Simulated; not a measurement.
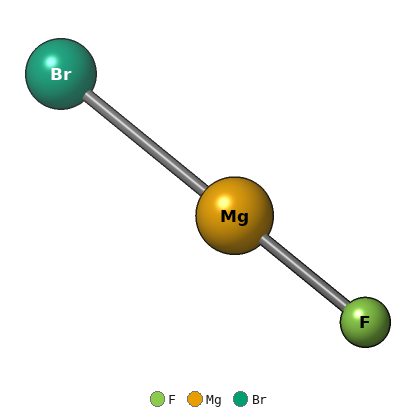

The picture shows the input geometry.

The calculation was set up as follows.

```yaml
crystal:
  periodic: [false, false, false]
  atoms:
    - {symbol: F, position_ang: [-1.565413, 0.825509, -0.772935]}
    - {symbol: Mg, position_ang: [-0.157915, 0.062099, -0.080342]}
    - {symbol: Br, position_ang: [1.712429, -0.952408, 0.839977]}
basis:
  gaussian: {orbitals: "6-31G*"}
magnetization: {spin_polarized: true, initial_magnetization: 0}
hamiltonian: {xc: {name: BLYP}, dispersion: d3bj}
md: {timestep: 1 fs, n_steps: 50, ensemble: nvt_langevin, temperature: 1000, initial_velocities: maxwell_boltzmann, friction: 0.01, seed: 815}
```

Command:

```sh
dft run in.yaml --threads 2 --pin off --events-out ev --progress --plain --max-ram 32768MiB --backend cpu
```

Output (its end):

```
mean field -78203.23909819 eV, -2873.9160287991 hartree, gradient 1.0e-5 eV, S^2 0.000000; 0 other end points of the search recorded, 0 dependent functions left out
the calculation of the forces begins
reference -78203.23939670 eV, -2873.9160397690 hartree; 28, 28 occupied and 41, 41 virtual orbitals, 688 factors
md step    49: t =    49.00 fs  T =   322.7 K  F+E_penalty+E_count = -78203.34028759 eV  E_kin = 0.125153 eV  (30 SCF iters)
these checks for a lower state are left out or cut short: starts, cluster_reference, orbital_swaps, neighbouring_geometries, increment
688 factors; their error is unknown
mean field -78203.22317018 eV, -2873.9154434554 hartree, gradient 1.1e-5 eV, S^2 0.000000; 0 other end points of the search recorded, 0 dependent functions left out
the calculation of the forces begins
reference -78203.22346862 eV, -2873.9154544231 hartree; 28, 28 occupied and 41, 41 virtual orbitals, 688 factors
688 factors; their error is unknown
mean field -78203.22317018 eV, -2873.9154434554 hartree, gradient 1.0e-5 eV, S^2 0.000000; 1 other end points of the search recorded, 0 dependent functions left out
the calculation of the forces begins
reference -78203.22346862 eV, -2873.9154544231 hartree; 28, 28 occupied and 41, 41 virtual orbitals, 688 factors
md step    50: t =    50.00 fs  T =   220.7 K  F+E_penalty+E_count = -78203.32439436 eV  E_kin = 0.085597 eV  (29 SCF iters)
Total energy: -78203.32469281 eV, -2873.9191743434 hartree
Atom 0 at    -1.590846     0.813154    -0.733048 Å, force    -1.793659     1.041287    -1.063117 eV/Å
Atom 1 at    -0.365733     0.054008     0.098973 Å, force     2.889612    -1.509810     1.342115 eV/Å
Atom 2 at     1.825872    -0.961341     0.830190 Å, force    -1.095953     0.468523    -0.278998 eV/Å
Dipole moment:    -0.337969     0.048995     0.124947 e Å
```

Self-consistency was reached.

Time and hardware: the run behind this (3 atoms in its input) took 92 s of wall time on 2 threads (processor not recorded). The program was a development build.
